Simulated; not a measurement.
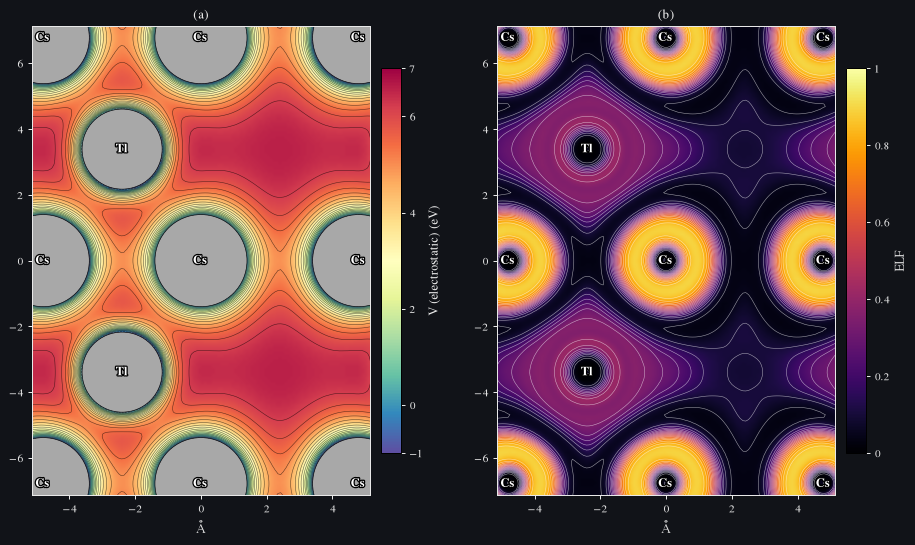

*Cs2Tl. (a) electrostatic potential (local pseudopotential plus Hartree) felt by an electron; (b) electron localisation function on the (101) plane of the conventional cell. Grey discs cover the atomic cores in the potential map.*

Space group Fm-3m; a hypothetical structure, generated by program; computed without spin polarisation.

The calculation used DFT PBE, scalar-relativistic, plane waves, PAW.

In a PAW calculation such maps are meaningful between the atoms, not at the nuclei.

```cif
data_structure
_symmetry_space_group_name_H-M 'P 1'
_symmetry_Int_Tables_number 1
_cell_length_a 9.5923
_cell_length_b 9.5923
_cell_length_c 9.5923
_cell_angle_alpha 90.000
_cell_angle_beta 90.000
_cell_angle_gamma 90.000
_cell_volume 882.62
loop_
_atom_site_label
_atom_site_type_symbol
_atom_site_fract_x
_atom_site_fract_y
_atom_site_fract_z
_atom_site_occupancy
Cs1 Cs 0.25000 0.25000 0.25000 1
Cs2 Cs 0.75000 0.75000 0.25000 1
Cs3 Cs 0.75000 0.25000 0.75000 1
Cs4 Cs 0.25000 0.75000 0.75000 1
Cs5 Cs 0.75000 0.25000 0.25000 1
Cs6 Cs 0.25000 0.75000 0.25000 1
Cs7 Cs 0.25000 0.25000 0.75000 1
Cs8 Cs 0.75000 0.75000 0.75000 1
Tl1 Tl 0.00000 0.00000 0.00000 1
Tl2 Tl 0.50000 0.50000 0.00000 1
Tl3 Tl 0.50000 0.00000 0.50000 1
Tl4 Tl 0.00000 0.50000 0.50000 1
```

Interpret the plot.

Answer. Atoms in the plane: Cs and Tl. Cs–Tl (4.15 Å): the ELF is about 0.10 at the midpoint: no shared electron pair shows on this line. The features right at Cs lie inside the PAW spheres, where the map follows smoothed inner orbitals and isn't to be read closely. Outside the cores the potential energy rises away from the atoms and is highest about 4.1 Å from the nearest atoms; its zero is arbitrary.

Does the calculation give a band gap?

Answer. It is gapless in this calculation (a metal or semimetal).

The PBE single point behind this (3 atoms in its input) took 73 s of wall time on one thread of Arm Neoverse N1, with a peak memory of 0.63 GiB. The command was `dft run input.yaml --threads 1 --pin off --max-ram 2048MiB --backend cpu --events-out ev --progress --plain --runs-dir out`. The host was shared, so the time is rough. The program was a development build.
